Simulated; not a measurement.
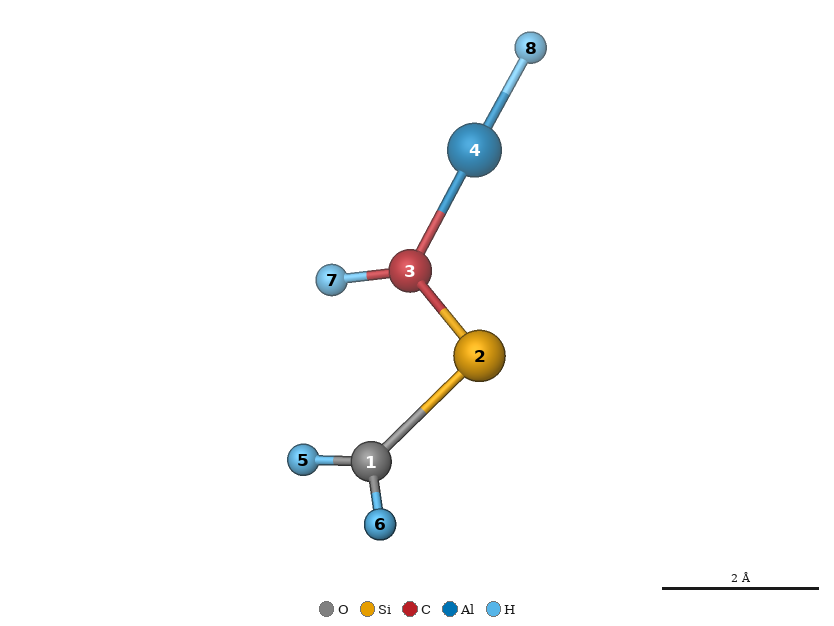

Orthographic view. Distant atoms are faded towards the background colour. Charge +1, singlet. Computed geometry: PBE0-D4/def2-TZVP optimisation. No frequency run is at hand to confirm it as a minimum.

Write a Z-matrix (Å, degrees) in the order of the atom numbers, with these reference atoms: 2 to 1; 3 to 2, 1; 4 to 3, 2, 1; 5 to 1, 2, 3; 6 to 1, 5, 2; 7 to 3, 2, 1; 8 to 4, 7, 3.

```
O  
Si   1   1.949
C    2   1.754   1    96.4
Al   3   1.828   2   117.6   1   180.0
H    1   0.967   2   126.8   3    -0.2
H    1   0.966   5   111.0   2   179.8
H    3   1.094   2   128.4   1     0.0
H    4   1.560   7   157.1   3   180.0
```

Run time: the PBE0-D4/def2-TZVP run behind this (8 atoms in its input) took 22 s (wall time) on 2 threads of Intel Xeon 6975P-C. The host was shared, so the time is rough. The program was a development build.
